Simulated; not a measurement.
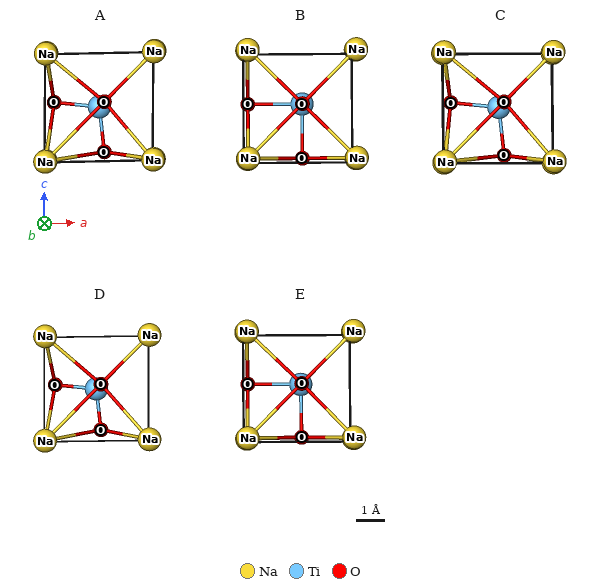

5 geometries from one relaxation of a crystal of NaTiO3 (a generated structure, set up in R3m) (coarse preliminary run), in shuffled order. A ball-and-stick model of the cell of the calculation, seen along the b axis.

Computed with an electronic-structure code, DFT PBE, scalar-relativistic, plane waves, PAW. (plane-wave cutoff 420 eV; k-point mesh 6 × 6 × 6; occupations gaussian; smearing width 0.1 eV; collinear spin; cell and atoms relaxed; force threshold 0.04 eV/Å; at most 70 steps)

Put them in the order of the run, from the start to the converged end.

Answer. D, A, C, E, B. They are steps 0, 1, 2, 3, 8, at +1576 meV per atom, +432 meV per atom, +118 meV per atom, +22.1 meV per atom relative to the last. The largest move relative to the cell is that of the Ti atom, 0.28 Å along [1 1 1]. Largest moves by element: Ti 0.28 Å, O 0.26 Å, Na 0.21 Å. The drawn cell changes as follows: a = b = c 3.739 → 3.887 Å (+3.9 %), α 89.2° → 90.0°, β 89.2° → 90.0°, γ 89.2° → 90.0°; the volume changes by +12.4 %. Among the contacts that change: O–Ti 1.483 → 1.943 Å, O–Ti 2.287 → 1.945 Å, Na–O 2.496 → 2.747 Å, Na–Ti 3.203 → 3.366 Å. Bond angles that change, for instance: Na–O–Na 162.1° → 179.9°, Na–O–Ti 106.5° → 90.0°, Na–O–Na 164.3° → 179.9°. The space group (tolerance 0.01 Å) goes from R3m (No. 160) to Pm-3m (No. 221). Over 6 accepted moves (8 points after the start) the energy falls by 1576 meV per atom. The largest force component goes from 24 to 0.00078 eV/Å. The pressure goes from 90.71 to 0.12 GPa. At 2 points the geometry stayed and the basis and grid were re-selected for the new cell (energy shift of 9.1 meV per atom at most each time). The program noted that the starting moments weren't kept. The run may lie on a higher electronic state than the lowest, so the end point isn't shown to be the ground-state structure.

The PBE cell relaxation behind this (5 atoms in its input) took 4.8 min on one thread of AMD EPYC (Zen 3), with a peak memory of 0.43 GiB. Command: `dft run input.yaml --threads 1 --pin off --max-ram 2560MiB --backend cpu --events-out ev --progress --plain --runs-dir out`. The host was shared with other jobs. The program was a development build.
